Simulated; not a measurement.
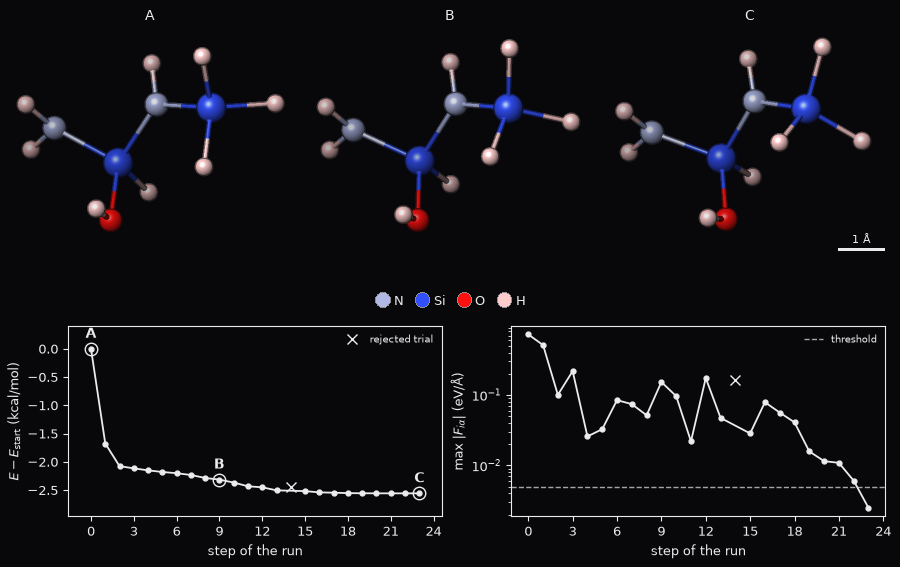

Frames of a relaxation of Si$_{2}$N$_{2}$H$_{8}$O, marked on the history of the run. Style: ball-and-stick. Shown from a free direction.

The start comes from PBE-D4/def2-SVP.

Theory: RKS PBE0-D4/def2-TZVP. Set-up: force threshold 0.005 eV/Å; at most 150 steps.

> What happens along the run?

The largest moves after the best rigid fit, 0.90 Å, are those of H atoms. Largest moves by element: H 0.90 Å, O 0.40 Å, N 0.16 Å, Si 0.14 Å. Some distances before and after: O–Si 1.683 → 1.648 Å, N–Si 1.753 → 1.719 Å, N–Si 1.735 → 1.705 Å, H–Si 1.509 → 1.487 Å. Among the angles between lasting bonds that change: N–Si–H 107.7° → 111.2°, Si–N–H 112.8° → 116.3°, Si–O–H 114.7° → 117.9°. Among other motions, groups turn about N–Si by about 40°. After 22 accepted moves (23 points after the start) the energy has fallen by 2.56 kcal/mol. The largest force component goes from 0.73 to 0.0025 eV/Å. The line search rejected the trial step at point 14 of the run, counted from 0. Cost: 82 s on 4 threads of AMD EPYC 7B13, on a shared host. From step 0 to 9: an H atom moves most (0.46 Å), energy −2.31 kcal/mol. From step 9 to 23: an H atom moves most (0.47 Å), energy −0.24 kcal/mol.
